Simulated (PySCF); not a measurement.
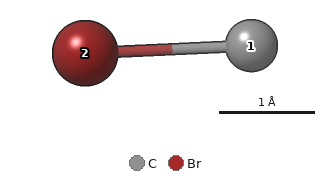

Figure 1. The input geometry (ball-and-stick view, seen at a tilt; atoms are numbered from 1 in the order of the input). Bond lengths as drawn: Br–C 1.76 Å.

**Run report: CBr, geometry relaxation**

- system: CBr, multiplicity 2
- method: PBE0-D3(BJ)/def2-SVP geometry optimisation, gas phase (PySCF 2.14.0)

## What the program printed
```
step   0  E = -2611.39520446  max force = 0.019498
step   1  E = -2611.39654083  max force = 0.001820
step   2  E = -2611.39655429  max force = 0.000275
optimisation converged
```

## Trajectory as extended XYZ (Å, eV, eV/Å), 3 frames, from step=0 to step=2
```
2
Properties=species:S:1:pos:R:3:forces:R:3 step=0 energy=-71059.68296
C     0.0086   -0.2243   -0.2589   -1.0026   0.7243  -0.6304
Br    1.2767   -1.1489    0.5399    1.0026  -0.7243   0.6304
2
Properties=species:S:1:pos:R:3:forces:R:3 step=1 energy=-71059.71932
C    -0.0111   -0.2143   -0.2711   -0.0936   0.0610  -0.0577
Br    1.2967   -1.1589    0.5511    0.0936  -0.0610   0.0577
2
Properties=species:S:1:pos:R:3:forces:R:3 step=2 energy=-71059.71969
C    -0.0150   -0.2163   -0.2728   -0.0141   0.0037  -0.0075
Br    1.3006   -1.1569    0.5527    0.0141  -0.0037   0.0075
```

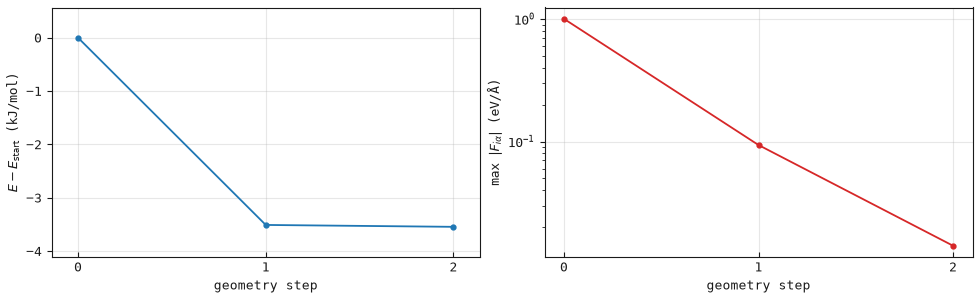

Figure 2. Progress of the relaxation, step by step (steps are counted from 0).

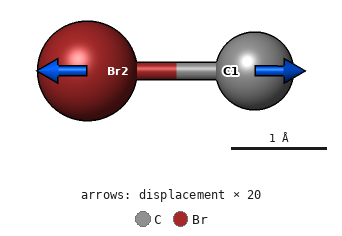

Figure 3. The starting structure with the displacements as blue arrows, magnified 20 times (ball-and-stick view, seen at a tilt). The two geometries are laid on each other by the best rigid fit. The largest moves after the best rigid fit, 0.027 Å, are those of C1 and Br2. By element the largest moves are Br 0.027 Å, C 0.027 Å. Among the contacts that change: C1–Br2 1.761 → 1.816 Å. The energy falls by 3.54 kJ/mol in 2 geometry steps. The largest force component goes from 1 to 0.014 eV/Å. (Atoms are counted from 1 in the order of the input.)

The run was set up as follows.

## Input file
```
{"job": {"xc": "PBE0", "basis": "def2-SVP", "d3": "d3bj", "grid": 1, "kind": "geom"}, "charge": 0, "multiplicity": 2}
C      0.008618    -0.224290    -0.258853
Br     1.276724    -1.148909     0.539869
```

The first line tells a small driver script what to run in PySCF; the rest is the geometry in Å.

Launch command:
```bash
OMP_NUM_THREADS=1 python <driver script> task.json out
```

## Results in brief

```csv
quantity,value
outcome,converged
total energy,−2611.396554 hartree
⟨S²⟩,0.755
dipole moment,1.64 D
point group,Cinfv
hardware,"1 CPU thread, shared host"
wall time,2.5 s
peak memory,0.34 GiB
```

Hardware used: one thread of Arm Neoverse V1. The machine was shared with other jobs.
